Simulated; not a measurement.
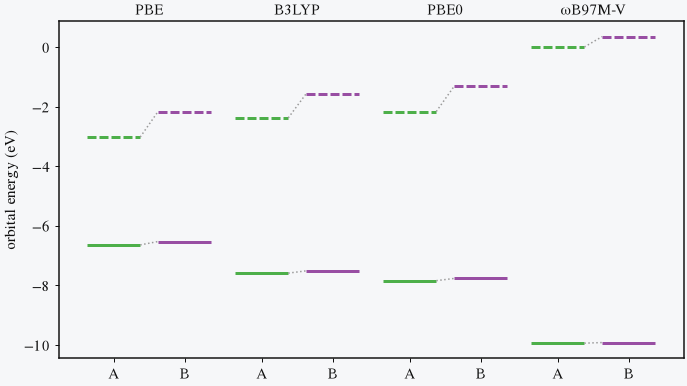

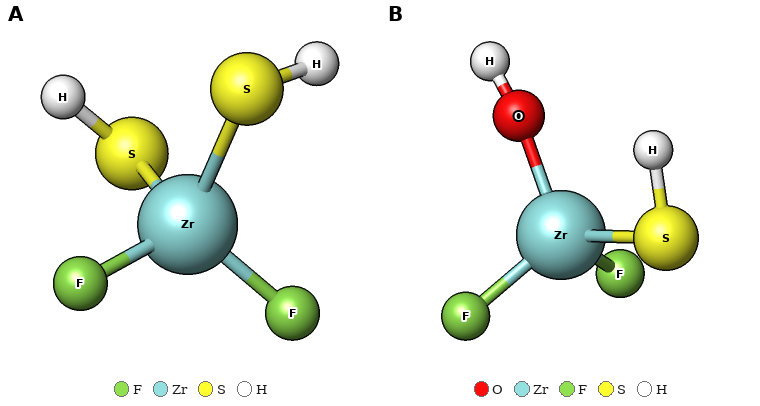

One change: A, ZrH₂S₂F₂ (SMILES [F][Zr]([F])([SH])[SH]), becomes B, ZrH₂SOF₂ (SMILES [OH][Zr]([F])([F])[SH]). SH on Zr is replaced by OH. HOMO (solid) and LUMO (dashed) computed in def2-TZVPP at PBE0-D4/def2-TZVP geometries, both minima by their frequencies, gas phase. Empty levels above zero depend strongly on the basis.

Question: What does the change do to HOMO and LUMO?

Answer: PBE: the HOMO rises by 0.11 eV, the LUMO rises by 0.85 eV, and the separation goes from 3.62 to 4.36 eV. B3LYP: the HOMO rises by 0.08 eV, the LUMO rises by 0.81 eV, and the separation goes from 5.21 to 5.94 eV. PBE0: the HOMO rises by 0.07 eV, the LUMO rises by 0.84 eV, and the separation goes from 5.68 to 6.45 eV. ωB97M-V: the HOMO rises by 0.02 eV, the LUMO rises by 0.35 eV, and the separation goes from 9.94 to 10.27 eV.

Question: Do the functionals agree on the effect?

Answer: They agree on the direction for both levels; the HOMO shift lies between 0.02 and 0.11 eV and the LUMO shift between 0.35 and 0.85 eV, while the separations themselves differ by up to 6.3 eV between functionals.

Caveats: core potentials past krypton.
